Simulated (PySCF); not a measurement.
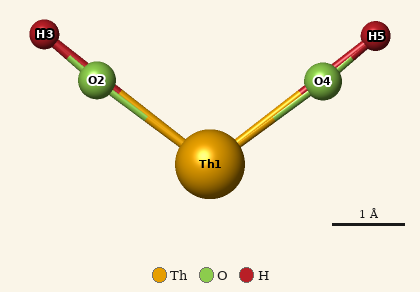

*The input geometry (ball-and-stick view, seen at a tilt; atoms are numbered from 1 in the order of the input). Sticks mark near contacts.*

# ThH2O2 (charge +2): single-point calculation

ThH2O2, charge +2, computed with RKS PBE0, Th Stuttgart RSC 1997 with ECP60, O def2-SVP, H def2-SVP; non-relativistic Hamiltonian with a scalar-relativistic core potential; density fitting (PySCF 2.14.0).

It belongs to a series of runs on one base structure; here: finer grid at the relaxed geometry.

**Input**
```python
mol = gto.M(atom='''
Th    -0.00000     0.00000    -0.57482
O      1.58679    -0.03405     0.59627
H      2.32578    -0.05001     1.23874
O     -1.58679     0.03405     0.59627
H     -2.32578     0.05001     1.23874''',
    basis={'Th': 'Stuttgart RSC 1997', 'O': 'def2-SVP', 'H': 'def2-SVP'},
    ecp={'Th': 'Stuttgart RSC 1997'},
    charge=2, spin=0)
mf = dft.RKS(mol, xc='PBE0')
mf.grids.atom_grid = (75, 302)  # f atoms: at least (60, 302), unpruned
mf = mf.density_fit()  # Th AutoAux, O def2-universal-JKFIT, H def2-universal-JKFIT
mf.conv_tol = 1e-09; mf.max_cycle = 55
mf.kernel(dm0)
```

The script is an equivalent of the set-up of the self-consistent field. The run itself was carried out by a driver, which started from the orbitals of the step before it where there was one and computed the further properties.

Run as:
```bash
OMP_NUM_THREADS=2 python <driver script>
```

**The program's output**
```
init E= -558.476321773511
  HOMO = -0.762295498642269  LUMO = -0.468187093927574  gap/eV = 8.00310
cycle= 1 E= -558.476321771927  delta_E= 1.58e-09  |g|= 0.000146  |ddm|= 0.00657
  HOMO = -0.762262884343532  LUMO = -0.468197980736668  gap/eV = 8.00191
cycle= 2 E= -558.476321760501  delta_E= 1.14e-08  |g|= 0.000287  |ddm|= 0.000344
  HOMO = -0.762285574619149  LUMO = -0.468189859570809  gap/eV = 8.00275
cycle= 3 E= -558.476321775283  delta_E= -1.48e-08  |g|= 2.87e-05  |ddm|= 0.000244
  HOMO = -0.762284791812591  LUMO = -0.468190577172533  gap/eV = 8.00271
cycle= 4 E= -558.476321775398  delta_E= -1.15e-10  |g|= 5.29e-07  |ddm|= 5.09e-05
  HOMO = -0.762284803004722  LUMO = -0.468190455895733  gap/eV = 8.00271
Extra cycle  E= -558.476321775397  delta_E= 1.14e-12  |g|= 1e-06  |ddm|= 2.44e-06
converged SCF energy = -558.476321775397
```

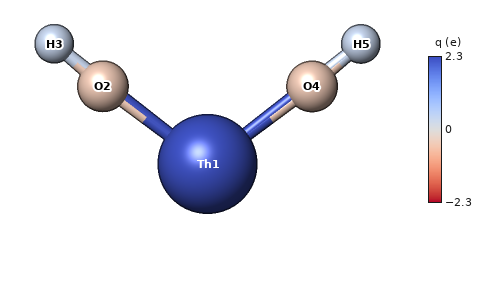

*Mulliken charges, as the colour of each atom (ball-and-stick view, seen on its broad side; atoms are numbered from 1 in the order of the input).*

By element: Th +2.21, O −0.44 and H +0.33 e.

**Key numbers**

```json
{"quantity": "outcome", "value": "converged"}
{"quantity": "total energy", "value": "−558.476322 hartree"}
{"quantity": "HOMO", "value": "−20.74 eV"}
{"quantity": "LUMO", "value": "−12.74 eV"}
{"quantity": "largest force (length of the vector)", "value": "0.006 eV/Å"}
{"quantity": "hardware", "value": "2 threads of Arm Neoverse V1, 24 GiB of memory available, shared host"}
{"quantity": "wall time", "value": "19 s (CPU time 38 s)"}
{"quantity": "peak memory", "value": "1.2 GiB"}
```
